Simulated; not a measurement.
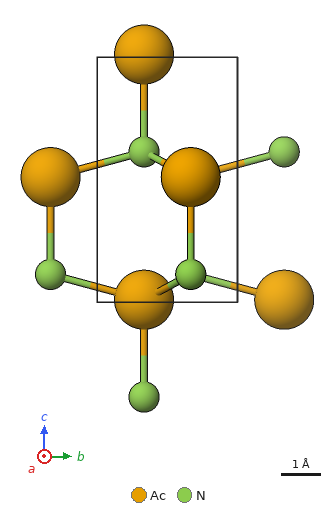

Starting structure of solid AcN (built on the wurtzite type) (coarse preliminary run). Style: ball-and-stick. Shown: the cell of the calculation, along the a axis.

Case: volume 24.327 Å^3/atom.

The calculation used DFT PBEsol, scalar-relativistic, plane waves, PAW.

The input:
```yaml
crystal:
  lattice:
    - [4.2017890114, 0.0, 0.0]
    - [-2.1008945057, 3.6388560252, 0.0]
    - [0.0, 0.0, 6.3643126917]
  atoms:
    - { symbol: Ac, position: [0.6666666667, 0.3333333333, 0.0110728124] }
    - { symbol: Ac, position: [0.3333333333, 0.6666666667, 0.5110728124] }
    - { symbol: "N", position: [0.6666666667, 0.3333333333, 0.6141271876] }
    - { symbol: "N", position: [0.3333333333, 0.6666666667, 0.1141271876] }
basis:
  ecutwfc: 600
  ecutrho_ratio: 5
kpoints:
  mp_grid: { grid: [6, 6, 4] }
hamiltonian:
  xc: pbesol
scf:
  occupations: { method: gaussian, width: 0.05 }
output:
  forces: true
  stress: true
  eigenvalues: true
relax:
  f_tol: 0.01
  max_steps: 40
  cell: { stress_tol: 0.1, fix: [volume] }
```

### Where does the relaxation end?

The energy falls by 1.2 meV per atom in 2 accepted moves (3 points after the start). The largest force component goes from 0.052 to 0.0075 eV/Å. Pressure: −0.02 GPa at the start and −0.28 GPa at the end. At 1 point the geometry stayed and the basis and grid were re-selected for the new cell (energy shift of less than 0.05 meV per atom at most each time). The largest moves relative to the cell, 0.026 Å, are those of Ac1, Ac2, N3 and N4. Ac1 goes along +c. Largest moves by element: Ac 0.026 Å, N 0.026 Å. The drawn cell changes at constant volume: a = b 4.202 → 4.238 Å (+0.9 %), c 6.364 → 6.255 Å (−1.7 %). Among the contacts that change: Ac1–N3 2.526 → 2.535 Å, Ac1–N4 2.513 → 2.518 Å. The space group stays P6_3mc (No. 186).

Step by step:

```tsv
step	E − E(0), meV/atom	largest force component, eV/Å	pressure, GPa	note
0	0.00	0.0520	-0.02	
1	-0.99	0.0203	-0.19	
2	-1.24	0.0076	-0.28	
3	-1.24	0.0075	-0.28	same geometry, new basis
```

Final geometry:

```
CELL_PARAMETERS angstrom
4.23824 0.00000 0.00000
-2.11912 3.67042 0.00000
0.00000 0.00000 6.25532
ATOMIC_POSITIONS crystal
Ac 0.66667 0.33333 0.01520
Ac 0.33333 0.66667 0.51520
N 0.66667 0.33333 0.61000
N 0.33333 0.66667 0.11000
```

After the run, drawn alike:

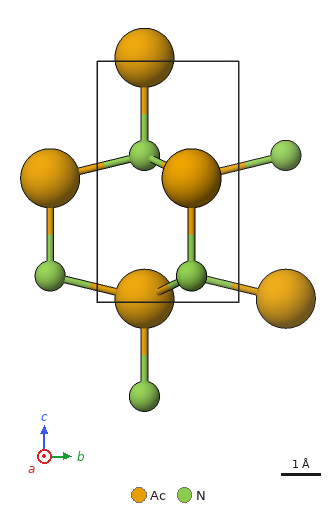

The PBEsol fixed-volume relaxation behind this (4 atoms in its input) needed 46 s (wall time) on 4 threads (processor not recorded). The program was a development build.
